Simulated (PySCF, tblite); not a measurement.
**C3H4F2GeO4: geometry, infrared bands and NMR shifts**

What infrared bands and NMR shifts should C3H4F2GeO4 (`O=[C]([GeH3])OC(=O)OC(F)F`) show?

Programs: tblite 0.8.0 and PySCF 2.14.0, with density-fitted response routines of our own. Each step states its level of theory. These are calculated values for one molecule in the gas phase, unless marked as measured. Atoms count from 0, in the outputs and in this text.

## Step 1: The molecule as given

14 atoms, charge 0, multiplicity 1; geometry from: force field or distance geometry start.

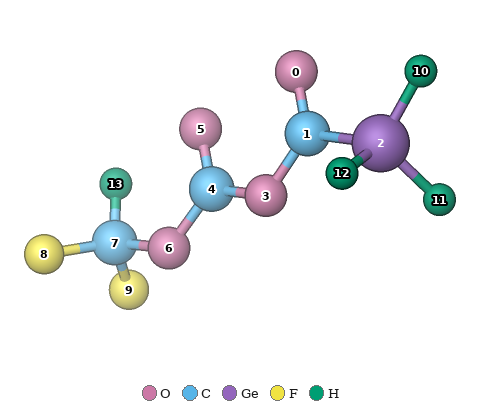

The starting geometry (oxygen pink, carbon blue, germanium purple, fluorine yellow, hydrogen teal), atoms numbered.

## Step 2: Geometry optimisation with GFN2-xTB

Job settings and geometry (Å):

```
{"job": {"kind": "relax", "xc": "GFN2-xTB", "basis": "xTB"}, "charge": 0, "multiplicity": 1}
O      1.546100    -0.496400     1.786100
C      1.602400    -0.130700     0.556900
Ge     3.290900     0.067100    -0.329400
O      0.423300     0.128400    -0.164400
C     -0.822300    -0.020200     0.473900
O     -0.884800    -0.373300     1.668800
O     -2.017100     0.219100    -0.184900
C     -3.276500     0.082600     0.443700
F     -4.042400    -0.935500    -0.106200
F     -3.970900     1.266000     0.417700
H      4.490700    -0.273500     0.564100
H      3.463200     1.536200    -0.792700
H      3.247500    -0.828100    -1.564300
H     -3.050800    -0.242100     1.488600
```

Run with:

```
$ OMP_NUM_THREADS=1 python probes_run.py task.json out
```

This one command runs all jobs of the session in turn.

Output:

```text
step      E/eV     max force
  0    -981.71070    6.469
  1    -981.97989    7.621
  2    -982.48420    1.388
  3    -982.58495    0.899
  4    -982.70072    0.951
  5    -982.73234    1.337
  6    -982.79763    0.683
  7    -982.85358    0.623
  8    -982.88544    0.548
  9    -982.90365    0.406
 10    -982.92049    0.505
 11    -982.93533    0.482
 12    -982.94942    0.284
 13    -982.96118    0.289
 14    -982.97210    0.304
 15    -982.98118    0.277
 16    -982.98781    0.192
 17    -982.99314    0.179
 18    -982.99860    0.209
 19    -983.00480    0.281
 20    -983.01120    0.245
 21    -983.01702    0.241
 22    -983.02280    0.234
 23    -983.03012    0.271
 24    -983.03895    0.261
 25    -983.04805    0.282
 26    -983.05711    0.332
 27    -983.06617    0.326
 28    -983.07405    0.297
 29    -983.08014    0.209
 30    -983.08460    0.199
 31    -983.08816    0.176
 32    -983.09140    0.195
 33    -983.09385    0.163
 34    -983.09540    0.094
 35    -983.09659    0.096
 36    -983.09790    0.104
 37    -983.09959    0.124
 38    -983.10154    0.139
 39    -983.10335    0.128
 40    -983.10493    0.126
 41    -983.10620    0.095
 42    -983.10698    0.068
 43    -983.10737    0.048
 44    -983.10757    0.041
 45    -983.10771    0.040
 46    -983.10783    0.038
 47    -983.10794    0.025
 48    -983.10802    0.023
 49    -983.10807    0.018
 50    -983.10809    0.011
 51    -983.10811    0.009
```

Step by step: (not every step is listed)

| step | energy from step 0 (eV) | largest force (eV/Å) |
| --- | --- | --- |
| 0 | 0.0000 | 6.4686 |
| 1 | -0.2692 | 7.6214 |
| 2 | -0.7735 | 1.3884 |
| 3 | -0.8743 | 0.8988 |
| 4 | -0.9900 | 0.9513 |
| 5 | -1.0216 | 1.3375 |
| 6 | -1.0869 | 0.6827 |
| 7 | -1.1429 | 0.6227 |
| 8 | -1.1747 | 0.5481 |
| 11 | -1.2246 | 0.4822 |
| 14 | -1.2614 | 0.3039 |
| 17 | -1.2824 | 0.1793 |
| 20 | -1.3005 | 0.2448 |
| 23 | -1.3194 | 0.2710 |
| 26 | -1.3464 | 0.3325 |
| 29 | -1.3694 | 0.2085 |
| 32 | -1.3807 | 0.1952 |
| 35 | -1.3859 | 0.0965 |
| 38 | -1.3908 | 0.1386 |
| 41 | -1.3955 | 0.0947 |
| 44 | -1.3969 | 0.0408 |
| 46 | -1.3971 | 0.0382 |
| 47 | -1.3972 | 0.0248 |
| 48 | -1.3973 | 0.0226 |
| 49 | -1.3974 | 0.0179 |
| 50 | -1.3974 | 0.0112 |
| 51 | -1.3974 | 0.0088 |

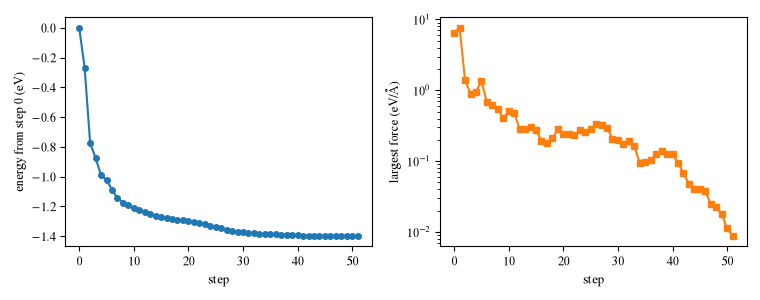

Energy and largest force along the relaxation.

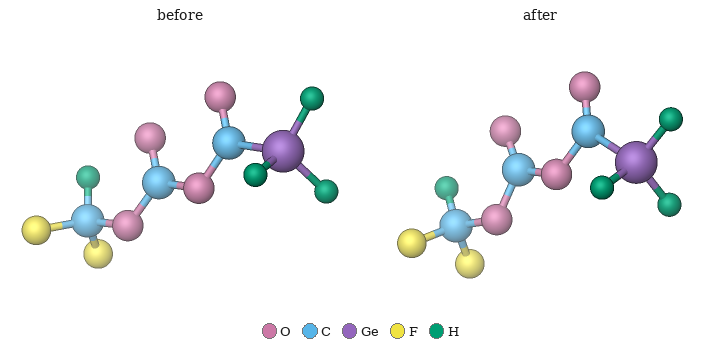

Before and after, at one scale.

Distances of close pairs at the start and the end, largest changes first:

| bond | before (Å) | after (Å) | change (Å) |
| --- | --- | --- | --- |
| O0–C1 | 1.284 | 1.182 | -0.101 |
| O3–C4 | 1.407 | 1.338 | -0.069 |
| C4–O5 | 1.248 | 1.182 | -0.065 |
| Ge2–H11 | 1.550 | 1.489 | -0.061 |
| C1–Ge2 | 1.917 | 1.976 | +0.059 |
| C7–F8 | 1.388 | 1.339 | -0.048 |
| Ge2–H10 | 1.534 | 1.489 | -0.046 |
| O6–C7 | 1.414 | 1.375 | -0.039 |

The end geometry stands in the next job.

## Step 3: Infrared spectrum with GFN2-xTB

Job settings and geometry (Å):

```
{"job": {"kind": "ir", "xc": "GFN2-xTB", "basis": "xTB"}, "charge": 0, "multiplicity": 1}
O      1.735561    -0.566815     2.043686
C      1.643014    -0.237006     0.912089
Ge     3.028364     0.114620    -0.453027
O      0.430722    -0.005917     0.256415
C     -0.759767    -0.133002     0.854455
O     -1.001369    -0.445908     1.968755
O     -1.692027     0.176740    -0.090319
C     -3.016915     0.114643     0.271993
F     -3.645771    -0.773288    -0.508870
F     -3.590492     1.302328     0.043474
H      4.373697    -0.154955     0.124210
H      2.902058     1.536788    -0.874686
H      2.750867    -0.764766    -1.621326
H     -3.158619    -0.163936     1.331010
```

Output:

```text
mode    cm-1     km/mol
  1      12.2      1.52
  2      34.9      4.81
  3      43.8      0.00
  4      52.4      0.23
  5      67.6      1.31
  6     122.1      0.65
  7     159.9      1.34
  8     240.5     16.23
  9     301.9      2.98
 10     324.7     39.21
 11     363.0     24.91
 12     464.1      1.77
 13     480.8     13.64
 14     514.7     86.74
 15     565.1      8.79
 16     596.2     47.70
 17     648.5     35.25
 18     714.0    486.80
 19     720.3     57.06
 20     822.5     88.93
 21     830.8     22.01
 22     837.5      4.83
 23     902.8    456.92
 24    1012.9    562.49
 25    1061.5    462.05
 26    1064.9    324.62
 27    1095.6    215.24
 28    1119.4     83.64
 29    1259.2     29.11
 30    1270.4     11.95
 31    1809.4     71.99
 32    1877.8    731.73
 33    2042.1     42.33
 34    2122.5    328.76
 35    2130.0    369.96
 36    2895.8     11.22
```

Which atoms move in the most intense modes:

| cm⁻¹ | km/mol | atoms |
| --- | --- | --- |
| 714 | 486.8 | H10 30 %, H12 29 %, H11 28 % |
| 903 | 456.9 | C1 45 %, O3 23 % |
| 1013 | 562.5 | O3 34 %, O5 17 %, O6 16 %, C7 15 % |
| 1062 | 462.1 | C7 36 %, C4 21 %, F8 17 %, O6 16 % |
| 1065 | 324.6 | C7 53 %, F9 22 % |
| 1878 | 731.7 | C4 50 %, O5 27 %, C1 13 % |
| 2122 | 328.8 | H11 55 %, H12 42 % |
| 2130 | 370.0 | H10 65 %, H12 24 % |

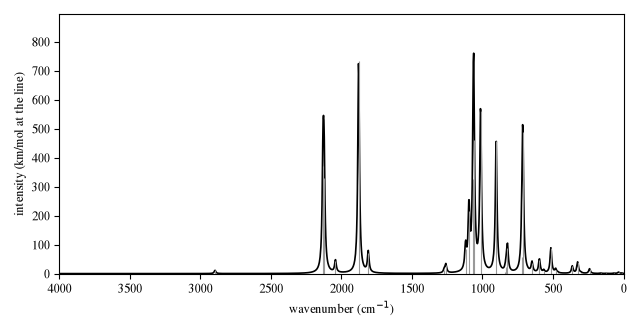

The infrared spectrum from these modes, unscaled. Lines are broadened to a width of 14 cm⁻¹ (Lorentzian).

## Step 4: Shielding tensors: PBE0/pcSseg-1

Same as in step 3 but for these lines:

```diff
@@ -1,2 +1,2 @@
-{"job": {"kind": "ir", "xc": "GFN2-xTB", "basis": "xTB"}, "charge": 0, "multiplicity": 1}
+{"job": {"kind": "nmr", "xc": "PBE0", "basis": "pcSseg-1"}, "charge": 0, "multiplicity": 1}
 O      1.735561    -0.566815     2.043686
```

Method: GIAO PBE0/pcSseg-1 NMR shielding, non-relativistic, gas phase.

Output:

```text
coarse grid: 64168 points
cycle   1  E = -2692.7494608465  dE =  1.464e+00  |g| = 1.635e+00  |ddm| = 3.567e+00
cycle   2  E = -2691.7427036411  dE =  1.007e+00  |g| = 2.846e+00  |ddm| = 2.301e+00
cycle   3  E = -2693.0684660239  dE = -1.326e+00  |g| = 6.570e-01  |ddm| = 1.841e+00
cycle   4  E = -2693.1414622667  dE = -7.300e-02  |g| = 1.475e-01  |ddm| = 4.328e-01
cycle   5  E = -2693.1447743867  dE = -3.312e-03  |g| = 4.293e-02  |ddm| = 8.033e-02
cycle   6  E = -2693.1450007433  dE = -2.264e-04  |g| = 1.147e-02  |ddm| = 2.235e-02
cycle   7  E = -2693.1450211152  dE = -2.037e-05  |g| = 3.504e-03  |ddm| = 7.603e-03
cycle   8  E = -2693.1450229924  dE = -1.877e-06  |g| = 1.022e-03  |ddm| = 2.257e-03
final grid: 136192 points
cycle   9  E = -2693.1450778271  dE =  3.423e-07  |g| = 1.807e-03  |ddm| = 1.796e-03
cycle  10  E = -2693.1450762275  dE =  1.600e-06  |g| = 3.521e-03  |ddm| = 2.727e-03
cycle  11  E = -2693.1450783599  dE = -2.132e-06  |g| = 3.302e-04  |ddm| = 1.882e-03
cycle  12  E = -2693.1450783763  dE = -1.643e-08  |g| = 5.227e-05  |ddm| = 1.929e-04
cycle  13  E = -2693.1450783767  dE = -4.297e-10  |g| = 1.285e-05  |ddm| = 3.454e-05
converged SCF energy = -2693.1450783767

GIAO shielding tensors (ppm)
atom      isotropic    diamagn.    paramagn.     s11        s22        s33       span
  0 O     -233.623     400.620    -634.243   -660.881   -298.027    258.039    918.919
  1 C        9.659     249.566    -239.907   -119.681     53.934     94.723    214.404
  2 Ge    1592.068    2753.853   -1161.785   1503.241   1601.894   1671.069    167.828
  3 O       38.784     409.016    -370.232   -163.740    127.832    152.260    316.001
  4 C       37.334     248.512    -211.178    -67.352     56.160    123.192    190.544
  5 O       -2.734     399.390    -402.124   -183.299   -118.080    293.178    476.477
  6 O      107.299     405.962    -298.662     22.298    148.415    151.185    128.886
  7 C       66.814     233.847    -167.033     48.028     69.262     83.152     35.125
  8 F      277.481     468.113    -190.631    182.082    308.359    342.003    159.920
  9 F      278.956     467.541    -188.585    183.219    310.841    342.808    159.589
 10 H       27.916      26.941       0.975     21.155     22.775     39.819     18.663
 11 H       27.621      28.035      -0.414     21.065     23.367     38.431     17.366
 12 H       27.619      28.166      -0.548     20.966     23.453     38.437     17.471
 13 H       24.249      26.254      -2.005     21.252     24.239     27.256      6.004
```

It took 74 s on 1 thread of Arm Neoverse N1, shared host; peak memory 0.88 GiB.

The references, computed at this level on geometries of the same kind, shield at (ppm): ¹H TMS 31.72, ¹³C TMS 186.9, ¹⁹F CFCl3 170.9, ¹⁷O H2O 336.1, ⁷³Ge GeMe4 1331. Their shielding less the atom's gives the shift. The references are single molecules in the gas phase, so shifts against H2O, NH3, PH3, H3PO4 or CFCl3 are not on the usual liquid scales and can be off by tens of ppm. Atoms listed in one row are averaged.

| atoms | environment | σ (ppm) | δ (ppm) |
| --- | --- | --- | --- |
| C1 | carbonyl carbon | 9.7 | 177.3 |
| C4 | carbonate carbon | 37.3 | 149.6 |
| C7 | sp3 CH bonded to 2 F and O | 66.8 | 120.1 |
| H13 | hydrogen on an sp3 CH bonded to 2 F and O | 24.25 | 7.47 |
| H10, H11, H12 | hydrogen on a germanium bonded to C | 27.72 | 4.00 |
| O0 | ester carbonyl oxygen | -233.6 | 569.7 |
| O5 | carbonate carbonyl oxygen | -2.7 | 338.8 |
| O3 | carbonate alkoxy oxygen | 38.8 | 297.3 |
| O6 | carbonate alkoxy oxygen | 107.3 | 228.8 |
| Ge2 | germanium bonded to C, 3 H | 1592 | -261 |
| F8, F9 | fluorine of a CF2 group | 278.2 | -107.3 |

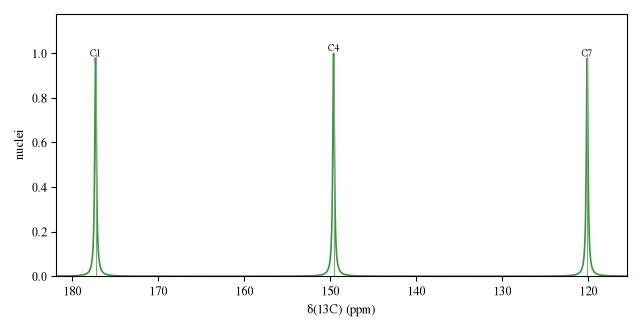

¹³C lines at the computed shifts, without couplings. Lines are broadened to a width of 0.23 ppm (Lorentzian).

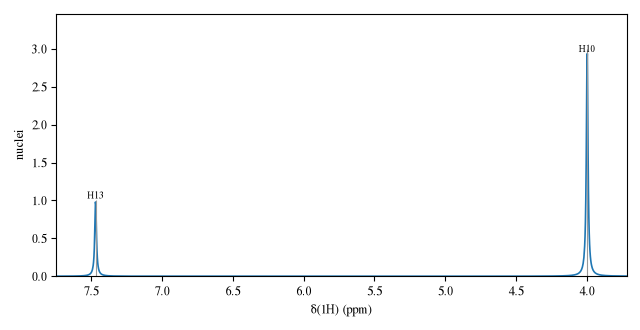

¹H lines at the computed shifts, without couplings. Lines are broadened to a width of 0.01 ppm (Lorentzian).

The run also stored atomic charges by several schemes (e):

| atoms | Mulliken | IAO | Hirshfeld | ESP fit |
| --- | --- | --- | --- | --- |
| O0 | -0.30 | -0.34 | -0.20 | -0.42 |
| C1 | 0.20 | 0.31 | 0.15 | 0.60 |
| Ge2 | 0.33 | 0.47 | 0.32 | 0.15 |
| O3 | -0.46 | -0.34 | -0.10 | -0.51 |
| C4 | 0.74 | 0.68 | 0.28 | 0.94 |
| O5 | -0.37 | -0.43 | -0.23 | -0.49 |
| O6 | -0.44 | -0.34 | -0.12 | -0.41 |
| C7 | 0.67 | 0.61 | 0.21 | 0.57 |
| F8, F9 | -0.27 | -0.28 | -0.10 | -0.21 |

Mulliken charges:

O0 -0.30; C1 0.20; Ge2 0.33; O3 -0.46; C4 0.74; O5 -0.37; O6 -0.44; C7 0.67; F8 -0.27; F9 -0.27; H10 0.01; H11 0.02; H12 0.02; H13 0.12

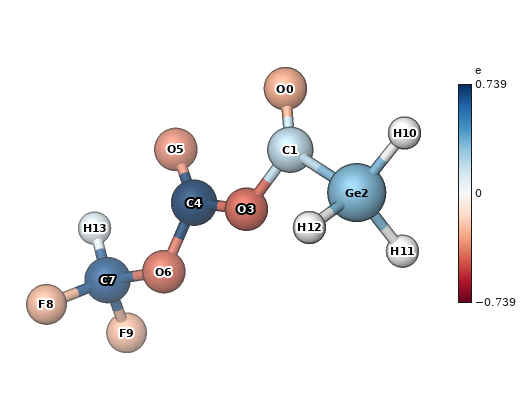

Mulliken charges, as colours on the atoms.

Mayer bond orders: O0–C1 2.06, C1–Ge2 0.74, C1–O3 0.85, O3–C4 1.02, C4–O5 2.03, C4–O6 1.02, O6–C7 0.96, C7–F8 1.02, C7–F9 1.02.

## Step 5: What came out

```
                                                                 quantity                           value
                                strongest single infrared mode (GFN2-xTB)           1878 cm⁻¹, 732 km/mol
                                             zero-point energy (GFN2-xTB)                   43.7 kcal/mol
                                   ¹³C shifts against TMS (PBE0/pcSseg-1)         177.3, 149.6, 120.1 ppm
   ¹H shifts against TMS (PBE0/pcSseg-1, means over atoms taken as alike)                  7.47, 4.00 ppm
                                   ¹⁷O shifts against H2O (PBE0/pcSseg-1)  569.7, 338.8, 297.3, 228.8 ppm
                                ⁷³Ge shifts against GeMe4 (PBE0/pcSseg-1)                        -261 ppm
¹⁹F shifts against CFCl3 (PBE0/pcSseg-1, means over atoms taken as alike)                      -107.3 ppm
```

Over 51 steps the energy fell by 1.397 eV; of the close pairs, O0–C1 changed most, 1.284 to 1.182 Å. No mode is imaginary among the 36: a minimum at this level. The strongest single mode, at 1878 cm⁻¹, moves mainly C4 and O5. GFN2-xTB is a fitted tight-binding method: band positions and strengths are rough. Its intensities can rank the bands wrongly. H13 (hydrogen on an sp3 CH bonded to 2 F and O) lies farthest downfield among hydrogen, at 7.47 ppm; its carbon carries F and O, an electronegative neighbour. At PBE0/pcSseg-1: The widest tensor belongs to O0: span 919 ppm, with a paramagnetic part of -634 ppm. Spin-orbit coupling is left out, which matters for shieldings and couplings at and beside the heavy atoms.
